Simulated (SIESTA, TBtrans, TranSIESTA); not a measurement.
# Green-function transport: Sc chain with one bond drawn out by 0.9 Å, part 5 of 5

Wanted: T(E) and the current-voltage curve of Sc chain with one bond drawn out by 0.9 Å. The current runs along the third cell vector; the first and last atoms are layers of the leads.

SIESTA 5.4.2, TranSIESTA 5.4.2 and TBtrans 5.4.2; LDA, numerical atomic orbitals (DZP), PseudoDojo norm-conserving files converted to PSML; Green functions with half-infinite leads (the session's first sound run).

So far, transmission at the Fermi level: step 4 (T(E) at 0 V) 1.66; step 8 (bias 0.5 V) 1.18; step 10 (bias 0.75 V) 0.882; step 12 (bias 1 V) 0.956; step 14 (bias 1.25 V) 0.983.

### 17. Transmission and current under bias, bias 1.5 V

This step: LDA, numerical atomic orbitals (DZP), PseudoDojo norm-conserving files converted to PSML; open system by non-equilibrium Green functions (TBtrans 5.4.2).

Contents of TBT.fdf:

```
TS.Voltage 1.5 eV
%block TBT.k
  1 0 0 0.0
  0 1 0 0.0
  0 0 1 0.0
%endblock TBT.k
%block TBT.Contour.line
  from -2.0125 eV to 2.0125 eV
  delta 0.025 eV
  method mid-rule
%endblock TBT.Contour.line
TBT.T.Bulk true
TBT.DOS.Gf true
TBT.T.Eig 3
TBT.Elecs.Eta 0.0001 eV
TBT.DOS.A true
TBT.Current.Orb true
%include DEV.fdf
```

Command:

```sh
> OMP_NUM_THREADS=1 mpirun -n 2 tbtrans TBT.fdf > main.tbt1.5.out
```

What it wrote:

```text
[set-up: chosen lines alone; mixer, timer, moment and ruler lines and repeats of a warning are left out throughout]
                           *  WELCOME TO TBtrans  *
reinit: Reading from file TBT.fdf
reinit: System Label: DEV
tbt: Number of transport k-points = 1
tbt: Electronic temperature (reference)             =  300.0000 K
tbt: Voltage                                        =    1.5000 Volts
tbt:           >> Electrodes <<
tbt: >> Left
tbt:   Chemical shift                               =    0.750000 eV
tbt:   Electronic temperature                       =  300.000000 K
[...]
tbt:   Chemical shift                               =   -0.750000 eV
tbt:   Electronic temperature                       =  300.000000 K
tbt:   Electrode self-energy imaginary Eta          =  0.1000E-03 eV
ts:              >> TBtrans contour <<
 Left principal cell is perfect!
 Right principal cell is perfect!
Region (4): [A]-device
  [ 4 -- 7 ]
  [ 1 -- 3 ]
  [ 4 -- 5 ]
  [ 8 -- 10 ]
  [ 6 -- 7 ]
Region (3): [TRI] device region
tbt: [memory] sum of electrode and sparse: 721.156 kB
tbt: Estimated file size of DEV.TBT.nc: 2.741 MB
[...]
Currents (ensure entire Fermi function window):
Left -> Right, V [V] / I [A]:  1.50000     V / 0.562195E-04 A
Left -> Right, V [V] / P [W]:  1.50000     V / -.417199E-04 W
```

It took 2.3 s on 2 MPI ranks of Arm Neoverse V2, shared host; peak memory 0.2 GiB.

One spin; bias 1.5 V; set to 0 where a lead has no channel. Table of transmission by energy, zero at the mean Fermi level:

```csv
energy (eV),transmission
-2.0000,0
-1.7500,0.869
-1.5000,0.865
-1.2500,0.882
-1.0000,0.906
-0.7500,0.919
-0.5000,0.939
-0.2500,0.968
0.0000,0.980
0.2500,0.990
0.4500,0.996
0.5000,0.995
0.7500,0.976
1.0000,0.828
1.1000,0.847
1.2500,0.790
1.5000,0.356
1.7500,1.1e-4
2.0000,4.8e-5
```

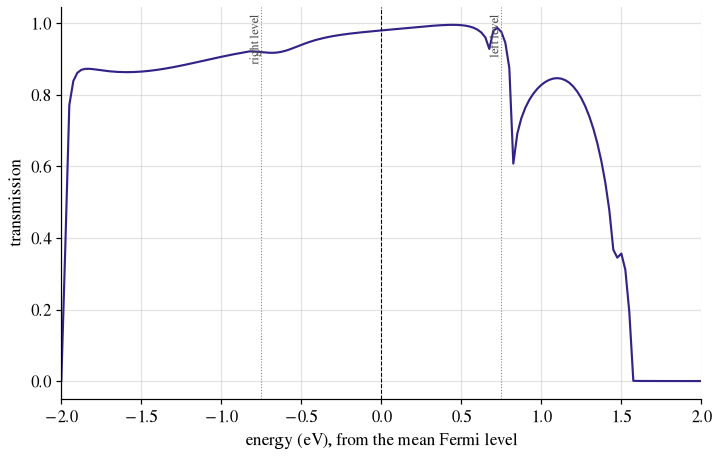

Transmission, plotted against energy.

The current is 112 μA for both spins, so I/V is 0.967 G0. TBtrans prints one spin, half of that. It rests on the potential of the step before, which overshoots the leads' levels, so it shares that doubt. By hand: Landauer's sum over the window from -0.75 to 0.75 eV: T at five even points is 0.919, 0.957, 0.980, 0.995, 0.976, Simpson's rule gives a mean of 0.972, and I ≈ 77.48 µS × 0.972 × 1.5 V = 113 μA, with sharp Fermi edges.

### 18. Comparing the runs

The series side by side:

```csv
bias (V),"current (A, both spins)"
0.25,2.58e-5
0.5,4.22e-5
0.75,5.65e-5
1,7.28e-5
1.25,9.45e-5
1.5,1.12e-4
```

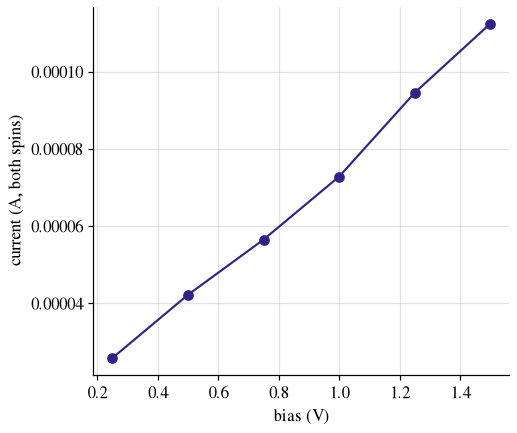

The series as plots.

The runs together. Transmission against energy, zero at the mean Fermi level:

```csv
energy (eV),0.25,0.5,0.75,1,1.25,1.5
-2.000,0.956,0.921,0.768,0.643,0.874,0
-1.500,0.979,0.963,0.877,0.799,0.918,0.865
-1.000,0.972,0.980,0.952,0.919,0.947,0.906
-0.500,0.953,0.958,0.972,0.977,0.936,0.939
-0.325,0.944,0.931,0.970,0.992,0.959,0.962
-0.200,0.927,0.930,0.995,0.663,0.971,0.971
0.000,1.32,1.18,0.882,0.956,0.983,0.980
0.100,1.62,1.17,0.951,0.972,0.987,0.984
0.200,1.56,1.46,1.08,0.980,0.991,0.988
0.325,1.45,1.43,1.27,0.985,0.995,0.993
0.500,1.33,1.12,1.03,1.00,0.985,0.995
1.000,1.00,1.01,0.798,0.627,0.852,0.828
1.500,0.971,0.941,0.774,0.544,0.513,0.356
1.850,0.887,0.550,0.0952,9.6e-5,9.7e-5,7.4e-5
2.000,0.392,0.298,9.8e-5,3.1e-5,5.8e-5,4.8e-5
```

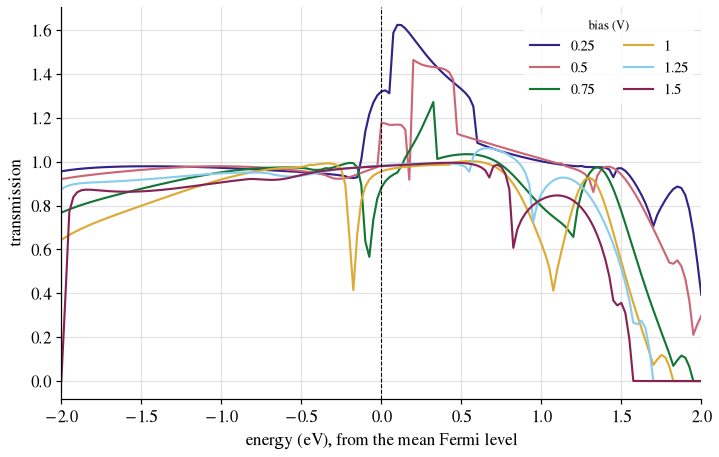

Transmission, plotted against energy.

### 19. The I-V curve

This step: LDA, numerical atomic orbitals (DZP), PseudoDojo norm-conserving files converted to PSML; open system by non-equilibrium Green functions (SIESTA post-processed).

The currents of all voltages are gathered, beside the estimate that a fixed zero-bias T(E) would give.

Current through one cell, both spins against bias:

```csv
bias (V),self-consistent (μA),from the zero-bias transmission (μA)
0.000,0,0
0.250,25.8,29.5
0.500,42.2,55.0
0.750,56.5,78.3
1.000,72.8,101
1.250,94.5,122
1.500,112,143
```

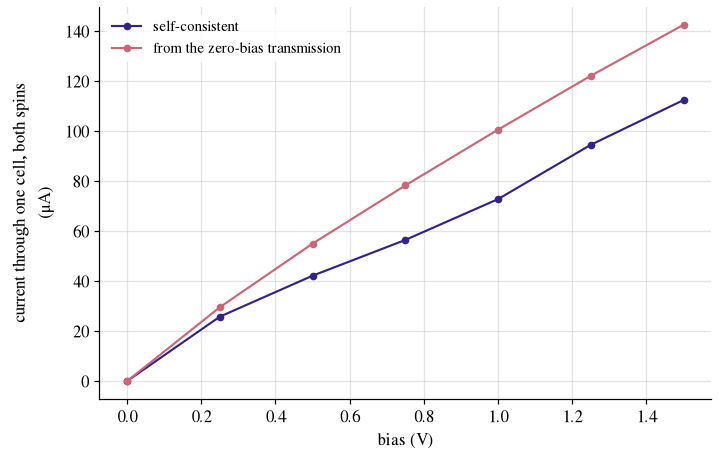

Current through one cell, both spins, plotted against bias.

### 20. Results

```json
{
  "conductance, first run": "1.60 G₀",
  "current at 1.5 V, first run": "112 μA"
}
```

**Reading.** The junction conducts 1.60 G0 at zero bias and carries 112 μA at 1.5 V. The junction passes 41 % of what the lead's channels allow. At 1.5 V the self-consistent current is 0.79 times what the zero-bias transmission gives. Under bias the potential overshoots the leads' levels inside the junction. The geometry stands as built, unrelaxed. No spin polarisation was allowed, although thin structures of Sc can carry moments. The leads are evenly spaced chains of single atoms, an idealisation: real ones can dimerise or buckle, and some carry moments.

[Logs are printed without paths, hosts, clocks, repeated set-up lines and the standing remarks that a program may print on its own settings, such as how far it seeks lower states.]

[Hosts, paths, dates, database ids (printed as entryN), source tags and the programs' standing remarks are cut or masked in the printed files.]

[The hand estimate by Mott's formula is printed only where it lies within 25 % of the full integral.]
